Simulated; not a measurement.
# Al7Tl: one candidate of a structure search, part 2 of 4

The task: take a trial cell of Al7Tl to zero force and stress, then test the end with a random kick.

DFT PBE, scalar-relativistic, plane waves, PAW. The steps go on from the part before.

### 4 Full relaxation

The end of the coarse run is made exact in the group found at a tolerance of 0.06 Å and reduced to its primitive cell.

File input.yaml:

```yaml
crystal:
  lattice:
    - [5.5577486404, 0.0, 0.0]
    - [0.0, 5.5577486404, 0.0]
    - [0.0, 0.0, 5.5577486404]
  atoms:
    - { symbol: Al, position: [0.5, 0.0, 0.0] }
    - { symbol: Al, position: [0.0, 0.5, 0.0] }
    - { symbol: Al, position: [0.0, 0.0, 0.5] }
    - { symbol: Al, position: [0.0, 0.5, 0.5] }
    - { symbol: Al, position: [0.5, 0.0, 0.5] }
    - { symbol: Al, position: [0.5, 0.5, 0.0] }
    - { symbol: Al, position: [0.5, 0.5, 0.5] }
    - { symbol: Tl, position: [0.0, 0.0, 0.0] }
basis:
  ecutwfc: 420
kpoints:
  mp_grid: { grid: [8, 8, 8] }
hamiltonian:
  xc: pbe
scf:
  occupations: { method: gaussian, width: 0.1 }
output:
  forces: true
  stress: true
  eigenvalues: true
  write_density: true
  write_potential: true
  elf: true
  volumetric_format: npy
relax:
  adjacent_minimum: "off"
  f_tol: 0.01
  max_steps: 80
  cell: { stress_tol: 0.05 }
```

The run is started by

```
dft run input.yaml --threads 1 --pin off --max-ram 2048MiB --backend cpu --events-out ev --progress --plain --runs-dir out
```

The log of the run:

```text
Warning: RAYON_NUM_THREADS=1 ignored (pool sized by the plan → 1); use --threads N
Engine: dft, aarch64-unknown-linux-gnu
Pseudopotentials: kind: paw
Pseudopotential: Al, paw, valence charge 3, recommended cutoff 420 eV (normal), Al.paw
Pseudopotential: Tl, paw, valence charge 13, recommended cutoff 420 eV (normal), Tl.paw
Functional definition: PBE
  parameter kappa = 0.804
  parameter beta = 0.06672455060314922
  exchange = pbe_x(kappa = kappa, mu = beta*pi^2/3)
  correlation = pbe_c(beta = beta)
Crystal: 8 atoms, lattice volume = 171.671 Å³
Basis set: ecut = 420 eV, 3407 PW (Γ), exchange–correlation on 80×80×80 points (8 copies of the dense FFT grid, shifted against one another)
Bands: 25, of which v1, the nominal top of the filled ones, is band 17 counted from 1 (16 counted from 0)
Symmetry: 48 space group operations
Space group: Pm-3m (ITA 221), of the structure as read, at distance tolerance 5.6e-5 Å
k-points: 35 of 512
Non-local potential: Al, projectors of the file, l = 0: 2, l = 1: 2, l = 2: 1
Non-local potential: Tl, projectors of the file, l = 0: 2, l = 1: 2, l = 2: 2, l = 3: 1
PAW form: soft (Blöchl's): semilocal exchange-correlation on the pseudo side does not see the compensation charge
PAW one-centre angular grid: Al, 110 points (default); XC on 64 Gauss nodes
PAW one-centre angular grid: Tl, 590 points (default); XC on 64 Gauss nodes
Initial density: superposition of atomic densities (neutral atoms: chi_scale 0, normalization atom), corrected by the library's trained network
Initial wavefunctions: pseudopotential atomic-orbital guess
Functional: x = pbe(κ = 0.804, μ = 0.2195149727645171), c = pbe(β = 0.06672455060314922)
SCF iter   1: F=—  HF=-15203.409454 eV  |F-HF|=—  |Δ(HF+E_count)|=         —  Δρ=2.10e-3  dr2=1.23e-2  ethr=1.77e-3  ⟨swp⟩=9.4  Hψ=5258  notcnv=0
preconditioner: auto → Kerker (q_TF=auto, 2.083 Å⁻¹)  [metal: Δε(μ)=0.056 eV  Ē_g=8.192 eV  σ=0.100 eV  W_gap=0.31  n_scr=26 (ndim 8)  ℏωp=16.5 eV  f_vac=0.000  D(μ)=4.18/eV (n_scr^D=26)]
SCF iter   2: F=—  HF=-15203.409140 eV  |F-HF|=—  |Δ(HF+E_count)|=   3.14e-4  Δρ=1.42e-3  dr2=5.79e-3  ethr=3.63e-5  ⟨swp⟩=1.5  Hψ=1184  notcnv=0
SCF iter   3: F=—  HF=-15203.408466 eV  |F-HF|=—  |Δ(HF+E_count)|=   6.73e-4  Δρ=1.67e-4  dr2=5.52e-5  ethr=1.70e-5  ⟨swp⟩=2.1  Hψ=1207  notcnv=0
SCF iter   4: F=—  HF=-15203.408923 eV  |F-HF|=—  |Δ(HF+E_count)|=   4.56e-4  Δρ=5.24e-5  dr2=5.60e-6  ethr=1.62e-7  ⟨swp⟩=2.0  Hψ=1221  notcnv=0
SCF iter   5: F=—  HF=-15203.408924 eV  |F-HF|=—  |Δ(HF+E_count)|=   1.09e-6  Δρ=9.70e-6  dr2=2.19e-7  ethr=1.65e-8  ⟨swp⟩=2.1  Hψ=1392  notcnv=0
SCF iter   6: F=-15203.408924 eV  HF=-15203.408924 eV  |F-HF|=7.39e-10  |Δ(HF+E_count)|=   6.67e-8  Δρ=1.53e-6  dr2=3.72e-9  ethr=2.94e-10  ⟨swp⟩=11.5  Hψ=5854  notcnv=0
SCF 1 converged in 6 iterations: F = -15203.408924 eV  dr2 = 3.72e-9
relax step   1: F+E_penalty+E_count = -15203.40892393 eV  Δ(F+E_penalty+E_count) = +0.000e0 eV  max|allowed force component| = 2.865e-29 eV/Å  Δτ_max = 0.0000 Å  P = +0.088 GPa  Ω = 171.671 Å³  (6 SCF iters, dr2 threshold 1.00e-7 eV, accepted)
Crystal: 8 atoms, lattice volume = 172.079 Å³
Initial density: handed on by an earlier stage of this run
Initial wavefunctions: those handed on with the density
iter 1 solved again at ethr=5.59e-8 eV; its pass at ethr=3.10e-3 eV (dr2=1.90e-5 eV) is discarded
SCF iter   1: F=—  HF=-15203.408411 eV  |F-HF|=—  |Δ(HF+E_count)|=         —  Δρ=7.37e-5  dr2=2.59e-5  ethr=5.59e-8  ⟨swp⟩=2.0  Hψ=5091  notcnv=0
preconditioner: auto → Kerker (q_TF=auto, 2.082 Å⁻¹)  [metal: Δε(μ)=0.047 eV  Ē_g=8.183 eV  σ=0.100 eV  W_gap=0.26  n_scr=26 (ndim 8)  ℏωp=16.5 eV  f_vac=0.000  D(μ)=4.26/eV (n_scr^D=26)]
SCF iter   2: F=—  HF=-15203.408868 eV  |F-HF|=—  |Δ(HF+E_count)|=   4.57e-4  Δρ=3.82e-5  dr2=6.35e-6  ethr=5.59e-8  ⟨swp⟩=2.2  Hψ=1444  notcnv=0
SCF iter   3: F=—  HF=-15203.408866 eV  |F-HF|=—  |Δ(HF+E_count)|=   2.13e-6  Δρ=9.08e-6  dr2=2.11e-7  ethr=1.87e-8  ⟨swp⟩=2.7  Hψ=1480  notcnv=0
SCF iter   4: F=-15203.408866 eV  HF=-15203.408866 eV  |F-HF|=4.27e-10  |Δ(HF+E_count)|=   5.03e-8  Δρ=1.50e-6  dr2=3.53e-9  ethr=5.69e-11  ⟨swp⟩=7.3  Hψ=4499  notcnv=0
SCF 2 converged in 4 iterations: F = -15203.408866 eV  dr2 = 3.53e-9
relax step   2: F+E_penalty+E_count = -15203.40886578 eV  Δ(F+E_penalty+E_count) = +5.816e-5 eV  max|allowed force component| = 1.173e-30 eV/Å  Δτ_max = 0.0000 Å  P = -0.035 GPa  Ω = 172.079 Å³  energy of the carried Pulay correction = -1.253e-4 eV  (4 SCF iters, dr2 threshold 1.93e-8 eV, accepted)
Initial wavefunctions: pseudopotential atomic-orbital guess (no wavefunctions were taken with the density)
iter 1 solved again at ethr=8.57e-8 eV; its pass at ethr=3.10e-3 eV (dr2=2.91e-5 eV) is discarded
SCF iter   1: F=—  HF=-15203.408550 eV  |F-HF|=—  |Δ(HF+E_count)|=         —  Δρ=3.83e-6  dr2=8.99e-9  ethr=8.57e-8  ⟨swp⟩=3.1  Hψ=7589  notcnv=0
preconditioner: auto → Kerker (q_TF=auto, 2.082 Å⁻¹)  [metal: Δε(μ)=0.047 eV  Ē_g=8.180 eV  σ=0.100 eV  W_gap=0.26  n_scr=26 (ndim 8)  ℏωp=16.5 eV  f_vac=0.000  D(μ)=4.26/eV (n_scr^D=26)]
SCF iter   2: F=—  HF=-15203.409018 eV  |F-HF|=—  |Δ(HF+E_count)|=   4.68e-4  Δρ=1.94e-6  dr2=2.77e-9  ethr=2.64e-11  ⟨swp⟩=3.4  Hψ=1937  notcnv=0
SCF iter   3: F=—  HF=-15203.409018 eV  |F-HF|=—  |Δ(HF+E_count)|=   3.17e-9  Δρ=9.27e-7  dr2=7.65e-10  ethr=8.13e-12  ⟨swp⟩=2.0  Hψ=1457  notcnv=0
SCF iter   4: F=-15203.409018 eV  HF=-15203.409018 eV  |F-HF|=5.46e-12  |Δ(HF+E_count)|=  8.35e-10  Δρ=1.28e-7  dr2=3.11e-11  ethr=1.00e-12  ⟨swp⟩=5.0  Hψ=4443  notcnv=0
SCF 3 converged in 4 iterations: F = -15203.409018 eV  dr2 = 3.11e-11
relax step   3: F+E_penalty+E_count = -15203.40901821 eV  Δ(F+E_penalty+E_count) = -1.524e-4 eV  max|allowed force component| = 1.354e-30 eV/Å  Δτ_max = 0.0000 Å  P = -0.034 GPa  Ω = 172.079 Å³  stress off target by 3.40e-2 GPa  SCF on the basis re-selected at this cell (its energy is not comparable with the rows above)  (4 SCF iters)
basis re-selected at this cell: Δ(F+E_penalty+E_count) = -1.524e-4 eV, ΔP = +0.001 GPa vs the last step (what re-selecting the basis moved, of the pressure what is left beyond the Pulay correction that the steps carried, after the strain that the cell walked since its last selection, with what the two solves' SCF thresholds leave and, on support functions, any second-order correction that the steps lacked; it is no measure of the basis error at this ecutwfc). This SCF's stress stands 3.40e-2 GPa from its target on what of the cell is left free (relax.cell.stress_tol is 5.00e-2 GPa) and its largest allowed force component is 1.35e-30 eV/Å (relax.f_tol is 1.00e-2 eV/Å): within both
SCF converged after 4 iterations
Free energy (F): -15203.409018 eV
Harris-Foulkes:  -15203.409018 eV  (|F-HF|=5.46e-12)
Internal energy: -15203.387706 eV  (E = F + TS)
E sigma→0 (E₀):  -15203.398362 eV
Entropy (-TS):   -0.021312 eV (-2.664 meV/atom)
Fermi energy:    6.307237 eV
--- Per-component energies (eV) ---
  E_band       = 5.936064
  E_kinetic    = 479.312150
  E_local      = -1370.370582  (includes V_loc(G=0)·N_el)
  E_nonlocal   = 392.102320
  E_hartree    = 569.779241
  E_xc         = -500.970226
  E_vxc        = -334.605717  (∫ρ·V_xc dr)
  E_paw        = -13436.382263  (= ΣΔE_a)
  E_vpaw       = -300.060615  (= ΣTr[D̂ρ^β])
  E_aug_tail   = 0.000020  (compensation charges beyond the density's cutoff)
  E_ewald      = -1336.858366
  E_smearing   = -0.021312  (= −TS)
  E_closure    = -0.000000  (closes the sum)
  Σ components = -15203.409018   (vs F -15203.409018, Δ=0.00e0)
--- Forces (eV/Å), atoms counted from 1 ---
  atom   1  Al     0.00000000     0.00000000     0.00000000
  atom   2  Al     0.00000000    -0.00000000     0.00000000
  atom   3  Al     0.00000000    -0.00000000    -0.00000000
  atom   4  Al     0.00000000     0.00000000    -0.00000000
  atom   5  Al     0.00000000    -0.00000000     0.00000000
  atom   6  Al     0.00000000     0.00000000     0.00000000
  atom   7  Al    -0.00000000     0.00000000     0.00000000
  atom   8  Tl     0.00000000     0.00000000    -0.00000000
  max |Σ_I F_I| component: 2.32e-30 eV/Å
--- Stress (GPa, compression-positive) ---
       -0.033961       0.000000       0.000000
       -0.000000      -0.033961      -0.000000
        0.000000      -0.000000      -0.033961
  P = ⅓ Tr σ = -0.0340 GPa (-0.340 kbar)
--- Band table (eV; the first three rows and the last of 35) ---
  k-point 0: bands = ["-5.6492", "-5.6492", "-5.3756", "-5.3756", "-5.3756", "-3.4460", "0.1823", "1.3580", "1.3580", "2.3572", "2.3572", "2.3572", "5.0956", "5.6831", "5.6831", "5.6831", "5.7697", "5.7697", "5.7697", "5.9777", "5.9777", "8.9317", "8.9317", "8.9317", "8.9661"]
  k-point 1: bands = ["-5.6487", "-5.6439", "-5.3765", "-5.3765", "-5.3755", "-3.3745", "-0.0203", "0.9751", "1.4273", "2.4307", "2.4307", "3.1442", "4.3640", "4.7903", "5.4168", "5.4168", "5.7465", "5.7986", "5.7986", "6.9448", "6.9955", "8.6628", "8.6651", "8.6651", "8.9934"]
  k-point 2: bands = ["-5.6477", "-5.6312", "-5.3788", "-5.3788", "-5.3753", "-3.1632", "-0.6844", "0.9479", "1.6344", "2.6489", "2.6489", "3.4157", "3.8968", "4.4614", "4.7810", "4.7810", "5.9462", "6.0071", "6.0071", "7.9189", "8.0611", "8.0611", "8.2619", "8.4388", "9.1738"]
  k-point 34: bands = ["-5.5887", "-5.5887", "-5.3918", "-5.3918", "-5.3918", "-1.2428", "0.4326", "0.4326", "0.4326", "0.6007", "0.6588", "0.6588", "0.6588", "8.8877", "8.8877", "8.8877", "8.8961", "8.8961", "8.8961", "8.9886", "8.9886", "9.1168", "9.1168", "9.1168", "9.3056"]
--- Relaxed structure (2 steps of the walk, 2 accepted, 1 SCFs on fresh bases) ---
  F+E_penalty+E_count = -15203.40901821 eV   max|allowed force component| = 1.354e-30 eV/Å   (the final SCF, on the basis selected at the relaxed cell)
  cell:  # Å, volume = 172.0790 Å³
    - [5.562149552606454, -2.5679065925163143e-34, -6.419766481290786e-35]
    - [-1.925929944387236e-34, 5.562149552606454, 6.419766481290786e-35]
    - [-6.419766481290786e-35, 6.419766481290786e-35, 5.562149552606454]
  atoms:
    - { symbol: Al, position: [0.5, -4.6565048731388613e-35, 1.804846850053822e-36] }
    - { symbol: Al, position: [-2.7794641490828866e-35, 0.5, 1.804846850053822e-36] }
    - { symbol: Al, position: [-2.201913157065663e-35, 5.739412983171156e-35, 0.5] }
    - { symbol: Al, position: [9.637882179287413e-35, 0.5, 0.5] }
    - { symbol: Al, position: [0.5, -5.522831361164696e-35, 0.5] }
    - { symbol: Al, position: [0.5, 0.5, -1.2633927950376757e-35] }
    - { symbol: Al, position: [0.5, 0.5, 0.5] }
    - { symbol: Tl, position: [-4.800892621143167e-35, 2.851658023085039e-35, 4.6926018101399375e-36] }
```

It took 28 s on 1 thread of Arm Neoverse V1, shared host; peak memory 0.45 GiB.

Step by step:

```csv
step,E - E(step 1) (eV/cell),largest force component (eV/Å),pressure (GPa),volume (Å³)
1,0.0000,0.0000,0.09,171.67
2,0.0001,0.0000,-0.04,172.08
3,-0.0001,0.0000,-0.03,172.08
```

Step 1 is the start. Step 3 repeats the geometry before it on a plane-wave basis chosen anew for that cell, so its energy need not be comparable with the rows above.

|  | before | after | change |
| --- | --- | --- | --- |
| a (Å) | 5.558 | 5.562 | +0.1 % |
| b (Å) | 5.558 | 5.562 | +0.1 % |
| c (Å) | 5.558 | 5.562 | +0.1 % |
| volume (Å³/atom) | 21.46 | 21.51 | +0.2 % |
| shortest distance (Å) | 2.779 | 2.781 | +0.1 % |
| space group (0.01 Å) | Pm-3m | Pm-3m | same |

Forces and stress were held to the start's 48 operations: a distortion of lower symmetry was not tested.

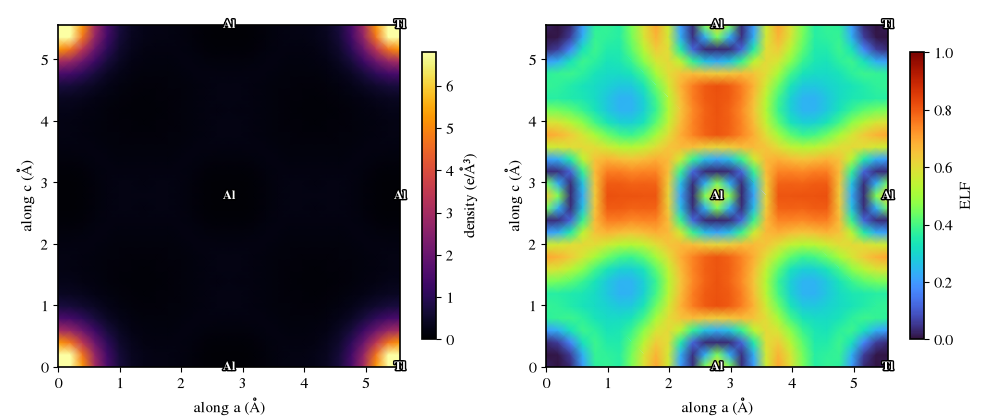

Density (left) and ELF (right) in a lattice plane of the grid's cell (edges 5.56 and 5.56 Å, at 0.000 of the third edge), which holds Al and Tl. Only atoms in the plane are labelled; the density scale stops at 6.79 e/Å³. Both are smooth fields of the valence electrons: close to the nuclei they are not physical.

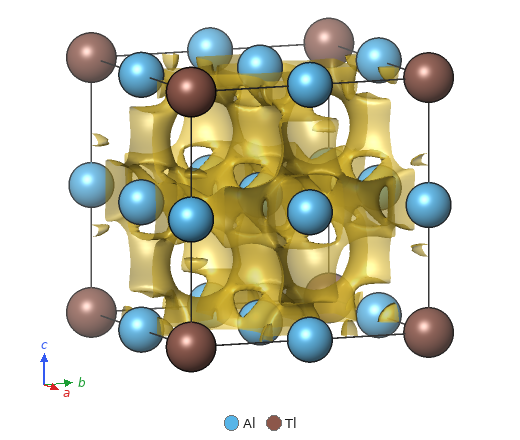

Surface of ELF = 0.64, drawn in one cell.

Maxima of ELF outside the ion cores: 0.81 on the Al–Al line, 1.0 Å from Al; 0.70 on the Al–Tl line, 1.0 Å from Al.

### 5 The same system, input altered

File input.yaml:

```yaml
crystal:
  lattice:
    - [5.5621495526, 0.0, 0.0]
    - [0.0, 5.5621495526, 0.0]
    - [0.0, 0.0, 5.5621495526]
  atoms:
    - { symbol: Al, position: [0.5, 0.0, 0.0] }
    - { symbol: Al, position: [0.0, 0.5, 0.0] }
    - { symbol: Al, position: [0.0, 0.0, 0.5] }
    - { symbol: Al, position: [0.0, 0.5, 0.5] }
    - { symbol: Al, position: [0.5, 0.0, 0.5] }
    - { symbol: Al, position: [0.5, 0.5, 0.0] }
    - { symbol: Al, position: [0.5, 0.5, 0.5] }
    - { symbol: Tl, position: [0.0, 0.0, 0.0] }
basis:
  ecutwfc: 420
kpoints:
  mp_grid: { grid: [8, 7, 9] }
hamiltonian:
  xc: pbe
scf:
  occupations: { method: gaussian, width: 0.1 }
  max_iter: 60
output:
  forces: true
  eigenvalues: true
  stress: true
```

The run is started by

```
dft run input.yaml --threads 1 --pin off --max-ram 2048MiB --backend cpu --events-out ev --progress --plain --runs-dir out
```

The log of the run (excerpt; [...] marks lines left out):

```text
Warning: crystal.symmetry: narrowed to the stabiliser of the k-point mesh — unitary ops 48 → 8; excluded 40 operations that carry a point of the 8×7×9 mesh (shift [0, 0, 0]) off the mesh (the run samples exactly the mesh kpoints.mp_grid names, as under crystal.symmetry.detect: false, and [...]
Warning: RAYON_NUM_THREADS=1 ignored (pool sized by the plan → 1); use --threads N
[...]
[... 3 set-up lines as earlier in the session ...]
[...]
  atom   2  Al     0.00000000     0.00000000     0.00000000
  atom   3  Al     0.00000000     0.00000000     0.00000000
  atom   4  Al    -0.00000000     0.00000000     0.00000000
  atom   5  Al     0.00000000     0.00000000     0.00000000
  atom   6  Al    -0.00000000     0.00000000     0.00000000
  atom   7  Al    -0.00000000     0.00000000     0.00000000
  atom   8  Tl     0.00000000     0.00000000     0.00000000
[...]
--- Stress (GPa, compression-positive) ---
        0.057710       0.000000       0.000000
        0.000000      -0.416979       0.000000
        0.000000       0.000000       0.296711
  P = ⅓ Tr σ = -0.0209 GPa (-0.209 kbar)
--- Band table (eV; the first three rows and the last of 100) ---
[... band rows left out ...]
[...]
```

Wall time 23 s (1 thread of Arm Neoverse V1, shared host); peak memory 0.58 GiB.

### 6 Can this result be trusted?

This run ends as converged, with warnings (symmetry narrowed by mesh). Its log warns: «crystal.symmetry: narrowed to the stabiliser of the k-point mesh — unitary ops 48 → 8; excluded 40 operations that carry a point of the 8×7×9 mesh (shift [0, 0 ...»

Look at the input: kpoints.mp_grid.grid is [8, 7, 9]. Unequal divisions along equivalent axes break the crystal's symmetry in the sampling.

To undo it: set kpoints.mp_grid.grid to [8, 8, 8].

| run | ending | energy change | pressure (GPa) | gap (eV) | force (eV/Å) | cycles | time |
| --- | --- | --- | --- | --- | --- | --- | --- |
| step 4 | converged | 0 | 0.0 | 0.00 | 0.00 | - | 28 s |
| altered | converged | -2.9 meV/atom | 0.0 | 0.00 | 0.00 | 6 | 23 s |

Changing the k-point mesh moves the energy by -2.9 meV/atom. The energy is not variational in the mesh, so the sign tells nothing.

### 7 Kick test: the unmoved cell on a coarse mesh

File input.yaml:

```yaml
crystal:
  lattice:
    - [5.5621495526, 0.0, 0.0]
    - [0.0, 5.5621495526, 0.0]
    - [0.0, 0.0, 5.5621495526]
  atoms:
    - { symbol: Al, position: [0.5, 0.0, 0.0] }
    - { symbol: Al, position: [0.0, 0.5, 0.0] }
    - { symbol: Al, position: [0.0, 0.0, 0.5] }
    - { symbol: Al, position: [0.0, 0.5, 0.5] }
    - { symbol: Al, position: [0.5, 0.0, 0.5] }
    - { symbol: Al, position: [0.5, 0.5, 1.0] }
    - { symbol: Al, position: [0.5, 0.5, 0.5] }
    - { symbol: Tl, position: [1.0, 0.0, 0.0] }
basis:
  ecutwfc: 420
kpoints:
  mp_grid: { grid: [4, 4, 4] }
hamiltonian:
  xc: pbe
scf:
  occupations: { method: gaussian, width: 0.2 }
  lower_state_search: "off"
output:
  forces: true
  stress: true
  eigenvalues: true
```

The run is started by

```
dft run input.yaml --threads 1 --pin off --max-ram 2048MiB --backend cpu --events-out ev --progress --plain --runs-dir out
```

The log of the run (excerpt; [...] marks lines left out):

```text
[...]
SCF converged after 6 iterations
Free energy (F): -15203.546965 eV
[...]
E sigma→0 (E₀):  -15203.514338 eV
Entropy (-TS):   -0.065253 eV (-8.157 meV/atom)
Fermi energy:    6.154378 eV
[...]
--- Forces (eV/Å), atoms counted from 1 ---
  atom   1  Al    -0.00000000    -0.00000000     0.00000000
  atom   2  Al    -0.00000000     0.00000000     0.00000000
  atom   3  Al    -0.00000000     0.00000000     0.00000000
[...]
  atom   6  Al     0.00000000    -0.00000000     0.00000000
  atom   7  Al     0.00000000    -0.00000000     0.00000000
  atom   8  Tl     0.00000000     0.00000000     0.00000000
[...]
--- Stress (GPa, compression-positive) ---
       -0.040535       0.000000       0.000000
        0.000000      -0.040535       0.000000
        0.000000       0.000000      -0.040535
  P = ⅓ Tr σ = -0.0405 GPa (-0.405 kbar)
--- Band table (eV; the first three rows and the last of 10) ---
[... band rows left out ...]
[...]
```

It took 2.8 s on 1 thread of Arm Neoverse V1, shared host; peak memory 0.36 GiB.

The cell holds 8 atoms.

[end of part 2 of 4]
